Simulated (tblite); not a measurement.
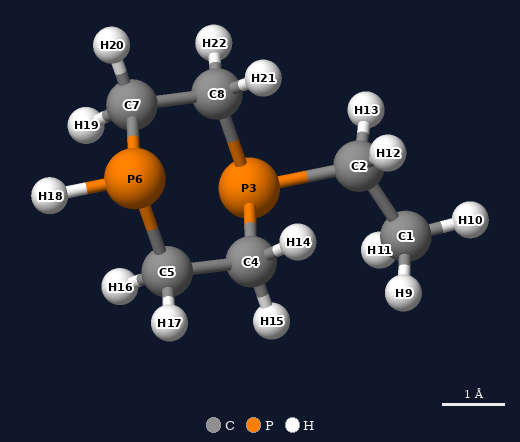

Starting structure of C₆H₁₄P₂. The picture is a ball-and-stick view, seen at a tilt.

Level of theory: tblite 0.8.0, GFN2-xTB geometry optimisation, gas phase.

```xyz
22

C     3.0513   -0.5751   -0.8432
C     2.1014    0.3030   -0.0314
P     0.4461    0.4509   -0.7920
C    -0.2887   -1.2027   -0.3916
C    -1.8107   -1.2313   -0.5377
P    -2.6776   -0.2346    0.7658
C    -1.9462    1.4313    0.3490
C    -0.4199    1.4583    0.5226
H     2.6777   -1.6031   -0.9222
H     4.0254   -0.6117   -0.3652
H     3.1693   -0.1804   -1.8581
H     2.0180   -0.1113    0.9935
H     2.5358    1.3015    0.0778
H     0.0011   -1.5050    0.6312
H     0.1497   -1.9332   -1.0670
H    -2.1088   -0.8590   -1.5214
H    -2.1687   -2.2577   -0.4600
H    -3.9199   -0.0836    0.1165
H    -2.2388    1.7099   -0.6607
H    -2.3928    2.1627    1.0369
H    -0.1418    1.1012    1.5179
H    -0.0723    2.4892    0.4317
```

### Where does the relaxation end?

H18 moves most after the best rigid fit: 0.087 Å. By element the largest moves are H 0.087 Å, P 0.080 Å, C 0.022 Å. Near-neighbour distances that change, for instance: C2–P3 1.828 → 1.862 Å, C2–H12 1.109 → 1.094 Å, P3–C4 1.853 → 1.865 Å, C7–C8 1.536 → 1.525 Å. Bond angles that change, for instance: C5–P6–H18 98.4° → 95.4°, C4–C5–P6 112.8° → 110.3°, P3–C2–H13 109.1° → 106.6°. The energy falls by 1.91 kcal/mol in 35 geometry steps. The run took 0.24 s on 1 thread of Intel(R) Xeon(R) 6975P-C (shared host).

The structure at the end:

```xyz
22

C     3.0342   -0.5686   -0.8359
C     2.0849    0.2974   -0.0184
P     0.4168    0.4566   -0.8305
C    -0.2902   -1.2087   -0.3794
C    -1.8063   -1.2169   -0.5496
P    -2.6164   -0.2438    0.8164
C    -1.9334    1.4233    0.3426
C    -0.4179    1.4389    0.5160
H     2.6597   -1.5873   -0.9099
H     4.0189   -0.5986   -0.3727
H     3.1397   -0.1701   -1.8429
H     1.9667   -0.1077    0.9913
H     2.4900    1.3102    0.0669
H    -0.0203   -1.4606    0.6521
H     0.1606   -1.9511   -1.0455
H    -2.0837   -0.7996   -1.5224
H    -2.1863   -2.2420   -0.4936
H    -3.8419   -0.0799    0.1538
H    -2.2027    1.6592   -0.6915
H    -2.3963    2.1680    0.9979
H    -0.1435    1.0350    1.4966
H    -0.0429    2.4656    0.4512
```

The end point in the same view:

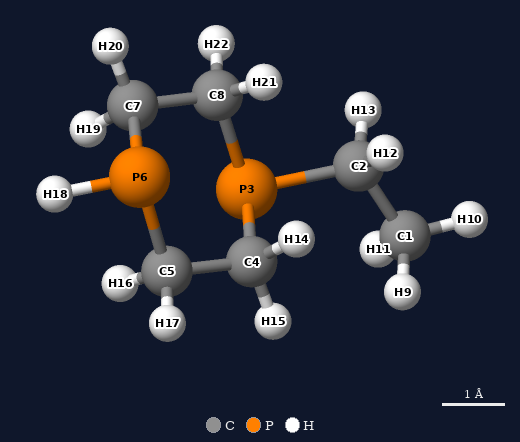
